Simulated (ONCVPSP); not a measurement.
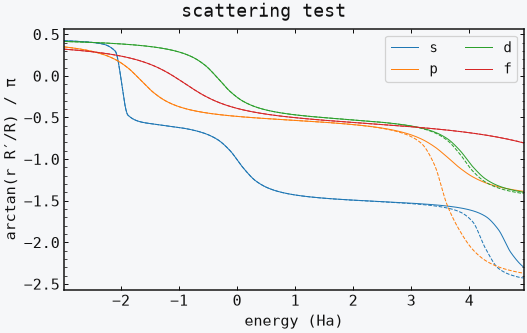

*Unwrapped phase arctan(r R′/R) in units of π against energy, all-electron (solid) and pseudo (dashed); the pseudo phase is matched to the all-electron one at the reference energy. Here R(r) is the radial function. A near-vertical step is a level narrower than the spacing of the points behind the curves.*

- Range over which the phases agree within 0.05 rad: s: up to about 3.5 Ha; p: up to about 2.9 Ha; d: up to about 3.6 Ha; f: over the whole range drawn.
- Ghost states: Going away from the reference energies, the phases part by more than π/2 in: p at about 3.6 Ha (above its reference energy, pseudo phase lower, at the flagged ghost). Such a step is either a state that only one of the two atoms has or an ordinary level shifted in energy. The separate test gives: GHOST(-) flagged for s at -160.7 eV; GHOST(+) flagged for p at 97.6 eV. The bound ghosts lie below the range of the plot.

## Er: pseudopotential generation

System: erbium (Er, Z = 68), core [Kr] 4d10, reference valence 4f12 5s2 5p6 6s2, valence charge 22.
Method: ONCV potential, PBEsol, scalar-relativistic, made with ONCVPSP 4.0.1.

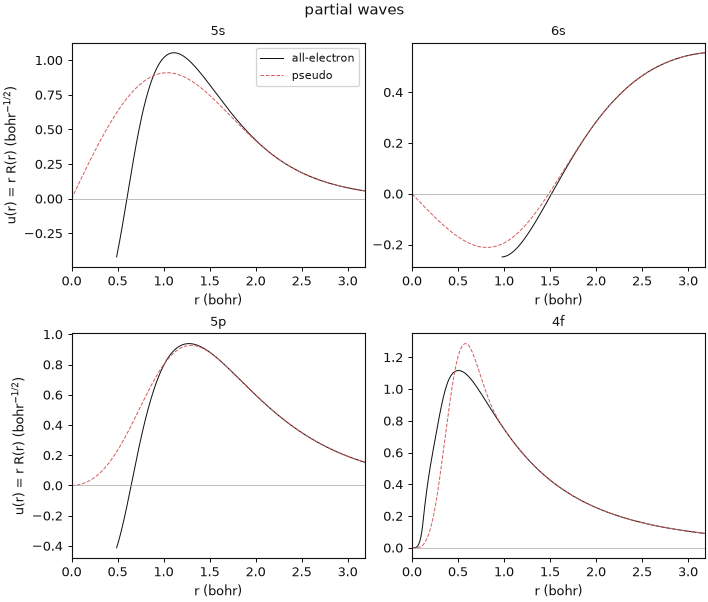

*Pseudo-waves (dashed) against the all-electron radial functions (solid). The innermost oscillations of some all-electron curves aren't drawn. Reference configuration 4f12 5s2 5p6 6s2.*

- Matching radii: 5s at 2.45 bohr; 6s at 2.45 bohr; 5p at 1.75 bohr; 4f at 1.10 bohr. The curves merge smoothly, so the plot gives these only roughly.
- Nodes of the pseudo-waves: 5s has no node; 6s has a node at about 1.5 bohr; 5p has no node; 4f has no node. A node in 6s is expected, since a lower shell of the same l is also in the valence and the two must stay orthogonal.
- Cutoffs needed: 122 Ha (loose) and 141 Ha (tight), as the cutoffs at which the residual kinetic energy of the hardest occupied pseudo-wave falls to 1 and 0.1 mHa per electron. The potential isn't sound: its ghost test gives GHOST(-) flagged for s at -160.7 eV; GHOST(+) flagged for p at 97.6 eV.

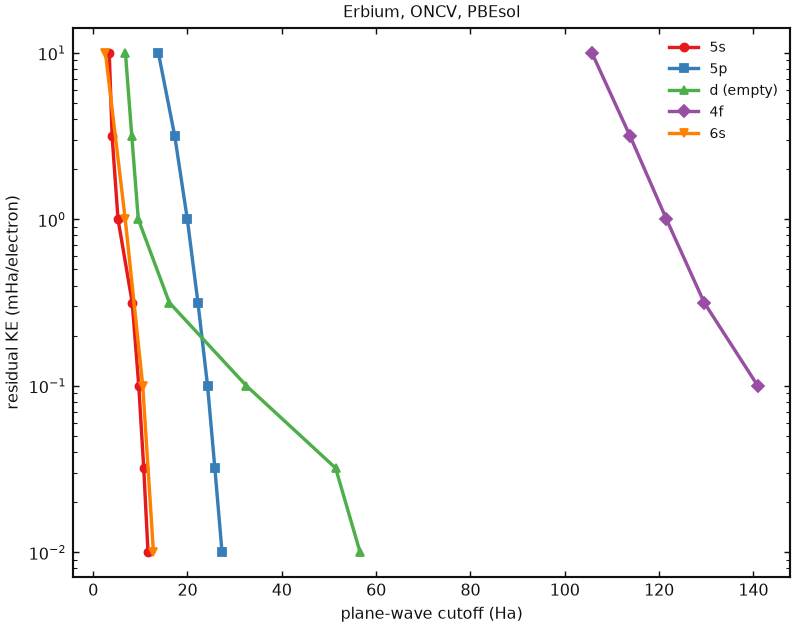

*Residual kinetic energy of the pseudo-waves (the first of each channel, and further valence shells) beyond the plane-wave cutoff, as the generator prints it.*

- Cutoffs for the occupied states: 122 Ha for 1 mHa and 141 Ha for 0.1 mHa per electron. The first is set by 4f.
- Cutoffs for 1 mHa per electron: 4f: 122 Ha; 5p: 20 Ha; d (empty): 9.6 Ha; 6s: 6.8 Ha; 5s: 5.3 Ha.
- Hardest wave at 1 mHa per electron: 4f, with rc = 1.10 bohr and qcut = 17.4 1/bohr. The optimisation minimises, but can't always remove, the kinetic energy above qcut²/2 = 151.4 Ha, and a larger rc would as a rule soften the wave at some cost in transferability.

These pictures come from the run below.

## The input
```
# ATOM AND REFERENCE CONFIGURATION
# atsym  z   nc   nv     iexc    psfile
  Er 68.00    9    4  -116133      upf
#
#   n    l    f
    1    0    2.00
    2    0    2.00
    2    1    6.00
    3    0    2.00
    3    1    6.00
    3    2   10.00
    4    0    2.00
    4    1    6.00
    4    2   10.00
    4    3   12.00
    5    0    2.00
    5    1    6.00
    6    0    2.00
#
# PSEUDOPOTENTIAL AND OPTIMIZATION
# lmax
    3
#
#   l,   rc,      ep,       ncon, nbas, qcut
    0    2.45    0.00    4    7    5.40
    1    1.75    0.00    4    9    7.80
    2    2.00    0.27    4    8    4.20
    3    1.10    0.00    4    9   17.40
#
# LOCAL POTENTIAL
# lloc, lpopt,  rc(5),   dvloc0
    4    5    0.90    1.00
#
# VANDERBILT-KLEINMAN-BYLANDER PROJECTORs
# l, nproj, debl
    0    2    3.70
    1    2    0.90
    2    2    0.80
    3    2    0.90
#
# MODEL CORE CHARGE
# icmod, fcfact, rcfact
    0    0.00    0.00
#
# LOG DERIVATIVE ANALYSIS
# epsh1, epsh2, depsh
   -3.00    5.00    0.02
#
# OUTPUT GRID
# rlmax, drl
    6.00    0.01
#
# TEST CONFIGURATIONS
# ncnf
    4
# nvcnf
#   n    l    f
    4
    4    3   12.00
    5    0    2.00
    5    1    6.00
    6    0    1.00
#
    4
    4    3   12.00
    5    0    2.00
    5    1    6.00
    6    0    0.00
#
    4
    4    3   11.00
    5    0    2.00
    5    1    6.00
    6    0    0.00
#
    4
    4    3   13.00
    5    0    2.00
    5    1    6.00
    6    0    0.00
#
```

Command:
```bash
oncvpsp.x < Er.dat > Er.out
```

## Output (extracts)
```
ONCVPSP  (Optimized Norm-Conservinng Vanderbilt PSeudopotential)
scalar-relativistic version 4.0.1

#   n    l    f        energy (Ha)
    1    0    2.00    -2.1077339E+03
    2    0    2.00    -3.5410085E+02
    2    1    6.00    -3.1320662E+02
    3    0    2.00    -7.9331750E+01
    3    1    6.00    -6.6894734E+01
    3    2   10.00    -5.1327205E+01
    4    0    2.00    -1.5638003E+01
    4    1    6.00    -1.1547782E+01
    4    2   10.00    -6.0719083E+00
    4    3   12.00    -1.1695033E-01
    5    0    2.00    -1.9075034E+00
    5    1    6.00    -9.7080333E-01
    6    0    2.00    -1.4145379E-01

Reference configufation results
  iterations    40
  all-electron total energy (Ha)   -1.30821811D+04

Begin loop to  construct optimized pseudo wave functions
and semi-local pseudopoentials for all angular momenta

Calculating optimized projector #   1

 for l=   0

    Fraction of norm inside rc  0.988015
    Optimizing pswf for qcut=   5.40 a_B^-1,  ecut=  14.55 Ha
    Residual kinetic energy error=  1.54D-07 Ha

    Energy error per electron        Cutoff
         Ha          eV             Ha
         0.01000     0.27211        3.41
         0.00100     0.02721        5.27
         0.00010     0.00272        9.67
         0.00001     0.00027       11.63

Calculating optimized projector #   2

 for l=   0

    Fraction of norm inside rc  0.112293
    Optimizing pswf for qcut=   5.40 a_B^-1,  ecut=  14.55 Ha
    Residual kinetic energy error=  1.15D-06 Ha

    Energy error per electron        Cutoff
         Ha          eV             Ha
         0.01000     0.27211        2.60
         0.00100     0.02721        6.80
         0.00010     0.00272       10.51
         0.00001     0.00027       12.78

WARNING wellstate: negative energy specified for n= 6 l=  1
WARNING scattering state with energy  0.25000000
WARNING will be used for the first projector

   Wellstate for l =  1  n =  6
     eigenvalue =   0.2500
     asymptotic potential =   0.7500
     half-point radius =  4.3370

Calculating optimized projector #   1

 for l=   1

    Fraction of norm inside rc  0.726377
    Optimizing pswf for qcut=   7.80 a_B^-1,  ecut=  30.46 Ha
    Residual kinetic energy error=  9.94D-07 Ha

    Energy error per electron        Cutoff
         Ha          eV             Ha
         0.01000     0.27211       13.83
         0.00100     0.02721       19.97
         0.00010     0.00272       24.25
         0.00001     0.00027       27.32

Calculating optimized projector #   2

 for l=   1

    Fraction of norm inside rc  0.088201
    Optimizing pswf for qcut=   7.80 a_B^-1,  ecut=  30.46 Ha
    Residual kinetic energy error=  5.69D-07 Ha

    Energy error per electron        Cutoff
         Ha          eV             Ha
         0.01000     0.27211        6.13
         0.00100     0.02721       18.07
         0.00010     0.00272       23.06
         0.00001     0.00027       26.70

WARNING wellstate: moderately localized bound state found for n= 5 l=  2
WARNING scattering state with energy  0.05000000
WARNING will be used for the first projector

   Wellstate for l =  2  n =  5
     eigenvalue =   0.0500
     asymptotic potential =   0.5500
     half-point radius =  3.7702

   Wellstate for l =  2  n =  6
     eigenvalue =   0.8500
     asymptotic potential =   1.3500
     half-point radius =  4.1355

Calculating optimized projector #   1

 for l=   2

    Fraction of norm inside rc  0.425680
    Optimizing pswf for qcut=   4.21 a_B^-1,  ecut=   8.84 Ha
    Residual kinetic energy error=  1.69D-03 Ha

    Energy error per electron        Cutoff
         Ha          eV             Ha
         0.01000     0.27211        6.84
         0.00100     0.02721        9.57
         0.00010     0.00272       32.48
         0.00001     0.00027       56.60

Calculating optimized projector #   2

 for l=   2

    Fraction of norm inside rc  0.226208
    Optimizing pswf for qcut=   4.21 a_B^-1,  ecut=   8.84 Ha
    Residual kinetic energy error=  2.86D-03 Ha

    Energy error per electron        Cutoff
         Ha          eV             Ha
         0.01000     0.27211        7.40
         0.00100     0.02721        9.91
         0.00010     0.00272       19.32
         0.00001     0.00027       66.55

   Wellstate for l =  3  n =  5
     eigenvalue =   0.7830
     asymptotic potential =   1.2830
     half-point radius =  4.3638

Calculating optimized projector #   1

 for l=   3

    Fraction of norm inside rc  0.789464
    Optimizing pswf for qcut=  17.39 a_B^-1,  ecut= 151.25 Ha
    Residual kinetic energy error=  7.62D-05 Ha

    Energy error per electron        Cutoff
         Ha          eV             Ha
         0.01000     0.27211      105.76
         0.00100     0.02721      121.57
         0.00010     0.00272      140.92

Calculating optimized projector #   2

 for l=   3

    Fraction of norm inside rc  0.036139
    Optimizing pswf for qcut=  17.39 a_B^-1,  ecut= 151.25 Ha
    Residual kinetic energy error=  9.73D-08 Ha

    Energy error per electron        Cutoff
         Ha          eV             Ha
         0.01000     0.27211       84.77
         0.00100     0.02721      105.04
         0.00010     0.00272      120.77
         0.00001     0.00027      133.26

Construct Vanderbilt / Kleinmman-Bylander projectors

B matrix Hermiticity error, ll=   0
   1   2    1.4883E-04

  Orthonormal projector coefficients  1.6493E+01  1.1161E+00

B matrix Hermiticity error, ll=   1
   1   2    1.2801E-04

  Orthonormal projector coefficients  1.3818E+01  1.2069E+00

B matrix Hermiticity error, ll=   2
   1   2    6.5922E-05

  Orthonormal projector coefficients  8.5187E+00  1.7109E+00

B matrix Hermiticity error, ll=   3
   1   2    1.5368E-04

  Orthonormal projector coefficients -2.2505E+01 -6.2847E+00

Pseudoatom total energy -189.245914

Diagnostic tests using Vanderbilt-Kleinman-Bylander pseudopotentials
  1 or more projectors used as specified by nproj input data

   l    rcore       rmatch      e in        delta e   norm test  slope test

   0   2.4533985   2.5278890  -1.9075034   0.0000011   1.0001804   1.0001655
   0   2.4533985   2.5278890  -0.1414538   0.0000004   1.0000144   1.0000110

   1   1.7550164   1.8083025  -0.9708033  -0.0000061   1.0001025   1.0001155
   1   1.7550164   1.8083025   0.2500000  -0.0000006   1.0002943   1.0002943

   2   2.0018741   2.0626553   0.0500000   0.0000033   1.0000945   1.0000945
   2   2.0018741   2.0626553   0.8500000   0.0000031   1.0001742   1.0001742

   3   1.1006233   1.1340406  -0.1169503   0.0000092   1.0003686   1.0003353
   3   1.1006233   1.1340406   0.7830497  -0.0000129   1.0005744   1.0005744

 Testing for bound ghosts
   n   l    E NL Schr. Eq   E Basis Diag.   E Cutoff

       0                       -5.905223     31.84  WARNING - GHOST(-)
   1   0       -1.907502       -1.907478     31.84
   2   0       -0.141453       -0.128170     31.84

   2   1       -0.970809       -0.970657    128.34

   3   2       -0.034198       -0.006239     85.70

   4   3       -0.116941       -0.110872    407.54

 Testing for highly-localized positive-energy ghosts
       l    <radius>/rc     E Basis Diag.   E Cutoff

       1        0.296440        3.585297    128.34  WARNING - GHOST(+)

Test configuration 0

   n   l     f        eae           eps        diff
   1   0  2.0000-2107.73394696
   2   0  2.0000 -354.10084946
   2   1  6.0000 -313.20662020
   3   0  2.0000  -79.33174978
   3   1  6.0000  -66.89473429
   3   2 10.0000  -51.32720546
   4   0  2.0000  -15.63800335
   4   1  6.0000  -11.54778216
   4   2 10.0000   -6.07190825
   4   3 12.0000   -0.11695033   -0.11694114    9.19D-06
   5   0  2.0000   -1.90750342   -1.90750233    1.09D-06
   5   1  6.0000   -0.97080333   -0.97080938   -6.05D-06
   6   0  2.0000   -0.14145379   -0.14145336    4.31D-07

    Total energies and differences
      AE_ref= -1.30821811D+04  AE_tst= -1.30821811D+04  dif=  0.00D+00
      PS_ref= -1.89245914D+02  PS_tst= -1.89245914D+02  dif= -6.37D-11
      PSP excitation error=  6.37D-11

Test configuration 1

   n   l     f        eae           eps        diff
   1   0  2.0000-2107.97699561
   2   0  2.0000 -354.34289354
   2   1  6.0000 -313.44880230
   3   0  2.0000  -79.57244906
   3   1  6.0000  -67.13546048
   3   2 10.0000  -51.56805738
   4   0  2.0000  -15.87924325
   4   1  6.0000  -11.78923179
   4   2 10.0000   -6.31365178
   4   3 12.0000   -0.35925249   -0.35965631   -4.04D-04
   5   0  2.0000   -2.15261059   -2.15187911    7.31D-04
   5   1  6.0000   -1.21536704   -1.21513360    2.33D-04
   6   0  1.0000   -0.33244698   -0.33237053    7.64D-05

    Total energies and differences
      AE_ref= -1.30821811D+04  AE_tst= -1.30819452D+04  dif=  2.36D-01
      PS_ref= -1.89245914D+02  PS_tst= -1.89010782D+02  dif=  2.35D-01
      PSP excitation error=  8.31D-04

Test configuration 2

   n   l     f        eae           eps        diff
   1   0  2.0000-2108.26160634
   2   0  2.0000 -354.62558528
   2   1  6.0000 -313.73169591
   3   0  2.0000  -79.85295412
   3   1  6.0000  -67.41600435
   3   2 10.0000  -51.84879887
   4   0  2.0000  -16.16059110
   4   1  6.0000  -12.07089670
   4   2 10.0000   -6.59574895
   4   3 12.0000   -0.64183323   -0.64319020   -1.36D-03
   5   0  2.0000   -2.43894590   -2.43725331    1.69D-03
   5   1  6.0000   -1.49958754   -1.49897583    6.12D-04

    Total energies and differences
      AE_ref= -1.30821811D+04  AE_tst= -1.30815099D+04  dif=  6.71D-01
      PS_ref= -1.89245914D+02  PS_tst= -1.88575686D+02  dif=  6.70D-01
      PSP excitation error=  9.88D-04

Test configuration 3

psatom: WARNING lschvkbb convergence error n,l,iter=   4   3   3
ea(ii),et,emin,emax -1.169411E-01 -1.286353E-01 -1.286353E-01 -1.286353E-01
run_config: WARNING for fully non-local PS atom, stg. 1
 WARNING no output for configuration 4

Test configuration 4

psatom: WARNING lschvkbb convergence error n,l,iter=   4   3  32
ea(ii),et,emin,emax -1.069653E-01 -1.176619E-01 -1.176619E-01 -1.176619E-01
run_config: WARNING for fully non-local PS atom, stg. 1
 WARNING no output for configuration 5
```

## Results in brief

- outcome: generated, with a ghost state
- cutoffs needed: 122 Ha and 141 Ha (the cutoffs at which the residual kinetic energy of the hardest occupied pseudo-wave falls to 1 and 0.1 mHa per electron)
- ghost test: GHOST(-) flagged for s at -160.7 eV; GHOST(+) flagged for p at 97.6 eV
- configuration tests: 2 of 4 tests not solved
- largest excitation error among the tests solved: +27 meV (all-electron minus pseudo) for 4f12 5s2 5p6 6s0
- range over which the phases arctan(r R′/R) at the test radius agree within 0.05 rad (a looser test near the poles than one of phase shifts): s: up to about 3.5 Ha; p: up to about 2.9 Ha; d: up to about 3.6 Ha; f: over the whole range computed
- hardware: 1 CPU thread, shared host
- wall time: 6.3 s

## Notes

The potential has a bound ghost state, so it can't be used as it stands. Warnings of the program, in the generation or the tests: wellstate: moderately localized bound state found for n= 5 l= 2; wellstate: negative energy specified for n= 6 l= 1.
